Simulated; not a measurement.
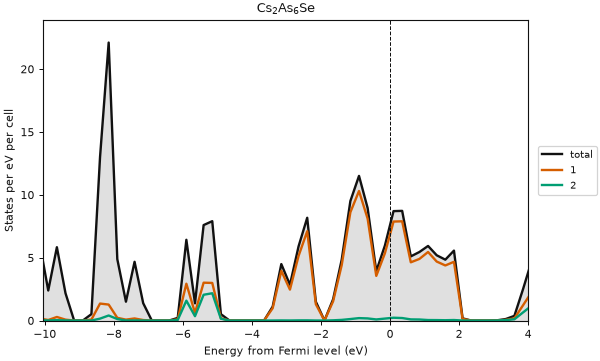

Density of states. Energies are counted from the Fermi level. The partial curves are projected on Löwdin-orthogonalised atomic shells.

Calculation on Cs₂As₆Se, space group P1 (No. 1), 9 atoms in the cell, a structure borrowed from another compound; a = 6.93 Å, b = 6.93 Å, c = 6.99 Å, α = 60.05°, β = 60.30°, γ = 60.22°.

DFT with r2SCAN, PAW plane waves, no spin polarisation, 3×3×3 k mesh, 500 eV cutoff, Fermi-Dirac smearing of 0.1 eV.

Assign each number in the legend. The candidates: As 4p, Se 4p.

Answer. 1 is As 4p; 2 is Se 4p.

What is the density of states at the Fermi level?

Answer. It is a metal. The density of states at the Fermi level is about 7.3 per eV and cell (mean within 0.25 eV), or 0.81 per atom.

The structure was built from a prototype or by substitution, so it need not be a known phase. The atoms aren't at rest in this cell (largest force 5.0 eV/Å), so the relaxed material can differ. The cell is at 10 GPa in this functional.

Time and hardware: the run behind this (9 atoms in its input) took 95 s (wall time) on one thread (processor not recorded). The program was a development build.
